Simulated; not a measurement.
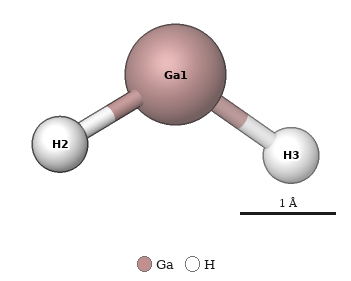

Fig. 1: The structure (ball-and-stick view, seen at a tilt; atoms are numbered from 1 in the order of the input). Sticks mark near contacts.

**Run report: GaH₂, single-point calculation**

GaH₂, multiplicity 2, computed with HF/def2-SVP, UHF.

The geometry was optimised with r2SCAN/def2-SVP.

**The program's output**
```
Functional definition: HF
  name "HF"
  exchange = exact_x
  correlation = 0
429 factors; integrals over basis functions are off by at most 7.0e-4 eV
mean field evaluation 1: about -52357.1368 eV, gradient 6.3e0 eV
mean field evaluation 2: about -52357.1374 eV, gradient 6.3e0 eV
mean field evaluation 4: about -52357.6983 eV, gradient 1.6e0 eV
mean field evaluation 8: about -52357.7234 eV, gradient 1.4e-2 eV
mean field -52357.72334397 eV, -1924.1108435514 hartree, gradient 2.8e-5 eV, S^2 0.754277; 0 other end points of the search recorded, 0 dependent functions left out
reference -52357.72334397 eV, -1924.1108435514 hartree; 17, 16 occupied and 25, 26 virtual orbitals, 429 factors
Total energy: -52357.72334397 eV, -1924.1108435514 hartree
```

This output came from the following input.

**Input**
```yaml
basis:
  gaussian:
    orbitals: def2-SVP
crystal:
  periodic: [false, false, false]
  atoms:
    - symbol: Ga
      position_ang: [-0.364335, -1.561934, 0.019305]
    - symbol: H
      position_ang: [-0.241340, -2.900846, 0.868024]
    - symbol: H
      position_ang: [-1.198125, -1.554020, -1.334530]
hamiltonian:
  xc: hf
magnetization:
  spin_polarized: true
  initial_magnetization: 1
```

Command:
```bash
dft run molecule.yaml --threads 1 --pin off --max-ram 3480MiB --events-out events.jsonl --progress --plain --runs-dir runs
```

**Key numbers**

```json
{"quantity": "outcome", "value": "converged"}
{"quantity": "total energy", "value": "−1924.110844 hartree"}
{"quantity": "basis functions", "value": "42"}
{"quantity": "⟨S²⟩", "value": "0.754"}
{"quantity": "SCF solution under orbital rotations", "value": "stable"}
{"quantity": "hardware", "value": "1 thread of Arm Neoverse V1, 24 GiB of memory available, shared host"}
{"quantity": "peak memory", "value": "0.083 GiB"}
```

Time and hardware: the run behind this (3 atoms in its input) took 0.28 s of wall time on one thread of Arm Neoverse V1. The machine was shared, so the time is rough. The program was a development build.
